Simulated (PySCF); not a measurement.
Excited-state calculation, with input and output: C4H8FNSi2

System: C4H8FNSi2.
Method: TDDFT CAM-B3LYP/6-31G*, vertical, gas phase, core orbitals frozen in the response (PySCF 2.14.0).

Some settings of this run were made unusual or wrong on purpose. The geometry comes from this level: GFN2-xTB.

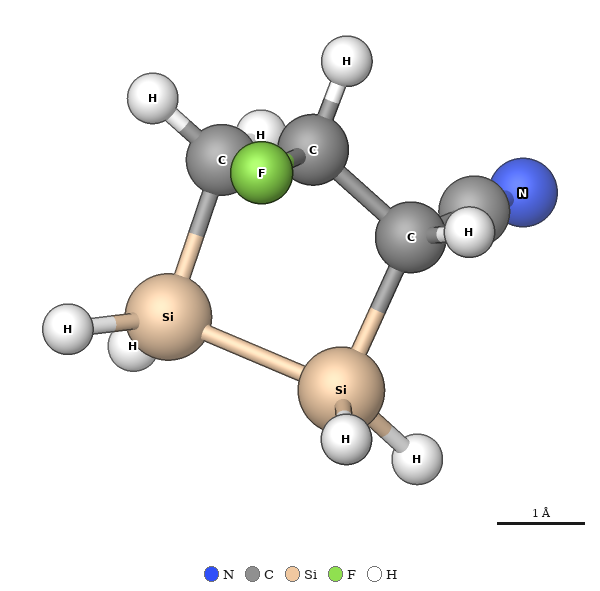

Fig. 1: The input geometry (ball-and-stick view, seen on its broad side). Bond lengths as drawn: C–C 1.42 to 1.53 Å, C–F 1.39 Å, C–H 1.09 to 1.10 Å, C–N 1.15 Å, C–Si 1.92 to 1.95 Å, H–Si 1.47 Å and Si–Si 2.32 Å.

The input
```
{"job": {"kind": "uv", "xc": "CAM-B3LYP", "basis": "6-31G*", "nstates": 3, "ntriplets": 0, "tda": false, "scf": {"aux": "def2-universal-jfit", "max_cycle": 72}}, "charge": 0, "multiplicity": 1}
N      2.885151    -0.618077     0.910248
C      2.068719    -0.380544     0.142525
C      1.029496    -0.058017    -0.777249
Si     0.276555     1.691170    -0.358475
Si    -1.412590     0.776857     0.944243
C     -0.812937    -1.026811     0.663932
C     -0.099164    -1.088721    -0.677242
F     -1.016525    -0.796100    -1.679930
H      1.443775    -0.077677    -1.788632
H      1.351344     2.481285     0.247189
H     -0.050267     2.303735    -1.649816
H     -2.776793     0.923032     0.428684
H     -1.423313     1.062339     2.381903
H     -0.106778    -1.332984     1.436289
H     -1.629586    -1.748277     0.665517
H      0.265314    -2.102265    -0.900596
```

The first line tells a small driver script what to run in PySCF; the rest is the geometry in Å.

Run on 1 CPU thread, shared host.

Launch command:
```bash
OMP_NUM_THREADS=1 python <driver script> task.json out
```

Output
```
final grid: 134256 points
cycle   1  E = -889.8566532897  dE =  1.098e+00  |g| = 7.180e-01  |ddm| = 3.803e+00
cycle   2  E = -889.7351220631  dE =  1.215e-01  |g| = 1.103e+00  |ddm| = 1.687e+00
cycle   3  E = -889.9699672531  dE = -2.348e-01  |g| = 1.281e-01  |ddm| = 1.038e+00
cycle   4  E = -889.9730050880  dE = -3.038e-03  |g| = 6.414e-02  |ddm| = 1.384e-01
cycle   5  E = -889.9738179651  dE = -8.129e-04  |g| = 1.395e-02  |ddm| = 6.381e-02
cycle   6  E = -889.9738604594  dE = -4.249e-05  |g| = 3.333e-03  |ddm| = 1.662e-02
cycle   7  E = -889.9738631332  dE = -2.674e-06  |g| = 7.278e-04  |ddm| = 3.932e-03
cycle   8  E = -889.9738632931  dE = -1.599e-07  |g| = 2.057e-04  |ddm| = 1.204e-03
cycle   9  E = -889.9738633067  dE = -1.362e-08  |g| = 4.529e-05  |ddm| = 3.737e-04
cycle  10  E = -889.9738633073  dE = -5.627e-10  |g| = 2.058e-05  |ddm| = 7.189e-05
converged SCF energy = -889.9738633073

Static polarisability (au): isotropic 86.134, principal 77.525 86.027 94.849

Singlet excitations
state   eV       nm        f      main configurations
  1   7.0156    176.7   0.09652   H->L 0.65, H->L+1 0.17
  2   7.1921    172.4   0.05531   H->L+1 0.68, H->L 0.17
  3   7.5220    164.8   0.02231   H->L+3 0.28, H-1->L 0.21, H-1->L+3 0.15
```

Outcome

```json
{"quantity": "outcome", "value": "converged"}
{"quantity": "total energy", "value": "−889.973863 hartree"}
{"quantity": "HOMO", "value": "−9.37 eV"}
{"quantity": "LUMO", "value": "0.80 eV"}
{"quantity": "dipole moment", "value": "2.51 D"}
{"quantity": "mean polarisability", "value": "86.13 a.u."}
{"quantity": "lowest excitation", "value": "7.02 eV"}
{"quantity": "wall time", "value": "43 s"}
{"quantity": "peak memory", "value": "0.66 GiB"}
```

Some settings of this run were drawn to be unusual or wrong. It converged; results that depend on the unusual settings are not reference values.

Hardware: one thread of AMD EPYC. The machine was shared with other jobs.
